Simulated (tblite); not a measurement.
# C2H3O4S: frequency calculation

C2H3O4S, multiplicity 2, SMILES [CH2]S(=O)(=O)OC=O, computed with GFN2-xTB harmonic vibrations, gas phase (tblite 0.8.0).

It belongs to a series of runs on one base structure; here: H removed from sp3 C.

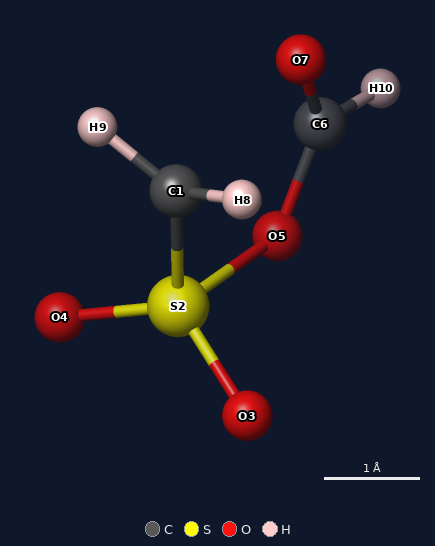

Fig. 1: The input geometry (ball-and-stick view, seen at a tilt; atoms are numbered from 1 in the order of the input). Bond lengths as drawn: C–H 1.07 to 1.11 Å, C–O 1.21 to 1.28 Å, C–S 1.72 Å and O–S 1.42 to 1.77 Å.

### Input file
```
{"job": {"kind": "ir", "xc": "GFN2-xTB", "basis": "xTB"}, "charge": 0, "multiplicity": 2}
C     -1.095367     0.675469     0.328865
S     -0.719113    -0.823941    -0.419241
O     -1.055914    -1.938243     0.394028
O     -1.010593    -0.826129    -1.809030
O      1.048655    -0.814349    -0.376374
C      1.628087     0.219084     0.119001
O      1.098385     1.201389     0.576289
H     -1.308606     0.673793     1.375148
H     -1.309231     1.510177    -0.301898
H      2.732579     0.127403     0.090686
```

The first line tells a small driver script what to run in tblite; the rest is the geometry in Å.

Launch command:
```bash
OMP_NUM_THREADS=1 python <driver script> task.json out
```

### Log
```
mode    cm-1     km/mol
  1      16.4      5.92
  2     185.8     11.86
  3     255.0      3.95
  4     289.1      0.07
  5     327.5     12.07
  6     386.3     33.43
  7     398.2     48.04
  8     450.0     83.19
  9     453.4      3.71
 10     479.8    110.36
 11     529.1    179.50
 12     751.0     63.00
 13     790.6     37.70
 14     799.5      8.94
 15     930.1      3.77
 16    1152.8    321.01
 17    1242.5    126.96
 18    1256.2     43.74
 19    1318.1     13.90
 20    1320.6    506.60
 21    1725.0    452.88
 22    2770.2     18.50
 23    3156.4     14.00
 24    3238.1      2.19
```

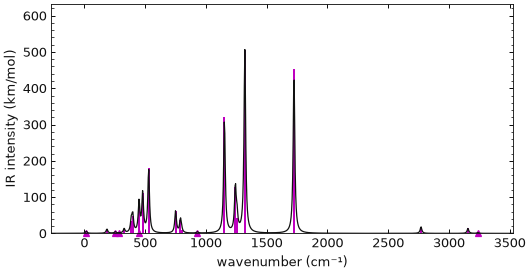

Fig. 2: Harmonic infrared spectrum, unscaled: sticks (degenerate modes added up, dark ones marked on the axis) with a Lorentzian envelope of 16 cm⁻¹ full width, scaled to the tallest stick. 24 modes from 16 to 3238 cm⁻¹, none imaginary. The strongest line is at 1321 cm⁻¹ (507 km/mol).

### Summary

| quantity | value |
| --- | --- |
| outcome | converged |
| total energy | −686.3588 eV |
| zero-point energy | 34.6270 kcal/mol |
| hardware | 1 CPU thread, shared host |
| peak memory | 0.18 GiB |

Run time: the GFN2-xTB harmonic vibrations run behind this (10 atoms in its input) took 0.24 s on one thread of AMD EPYC 7B13. The machine was shared with other jobs.
